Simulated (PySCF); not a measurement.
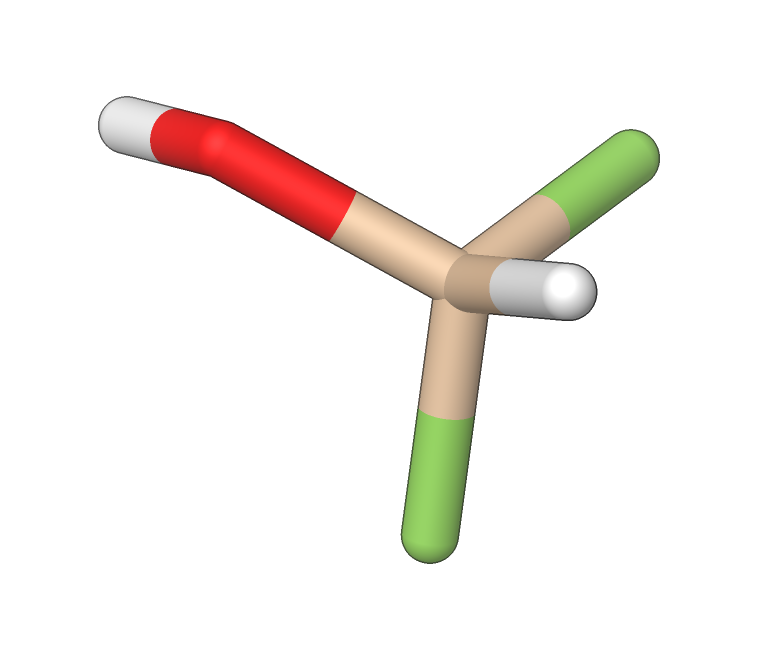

Figure made from data computed with PySCF.

The picture shows a molecular structure as a stick model. Every bond is drawn as one stick, whatever its order. Colours: silicon light orange, fluorine green, hydrogen white, oxygen red.

What does the picture show?

Formula F2H2OSi. This geometry has Cs symmetry. Coordination: 1 Si tetrahedral; 1 O bent.

The PBE0-D4/def2-TZVP relaxation behind this (6 atoms in its input) took 41 s on 4 threads of Arm Neoverse V2. The host was shared with other jobs.
